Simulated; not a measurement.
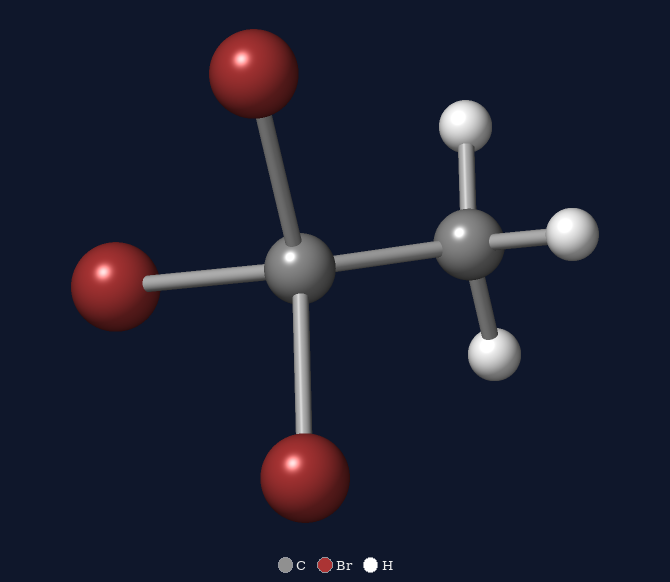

The picture comes from a calculation with the program.

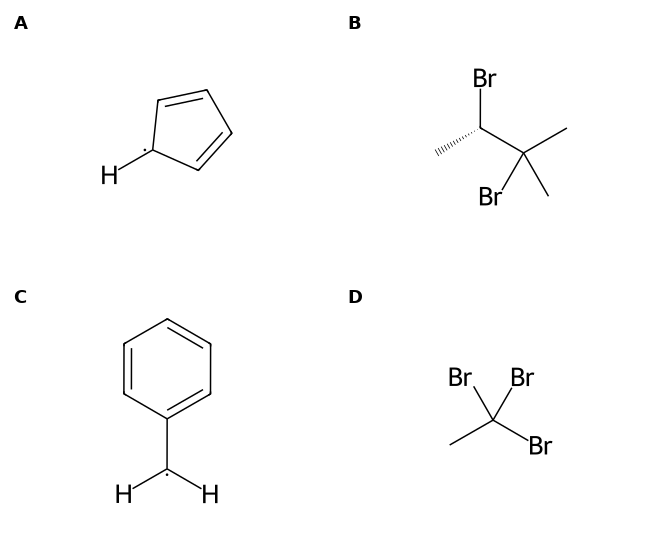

The first picture shows one of the molecules drawn in the second. Which?

D, `CC(Br)(Br)Br`.

Run times: 4 timed runs behind this needed 7.5 to 18 s of wall time each, on 2 to 4 threads of AMD EPYC 7R13, plus one NVIDIA H100 GPU for 3 of the runs. Shared hosts and GPUs; development build.
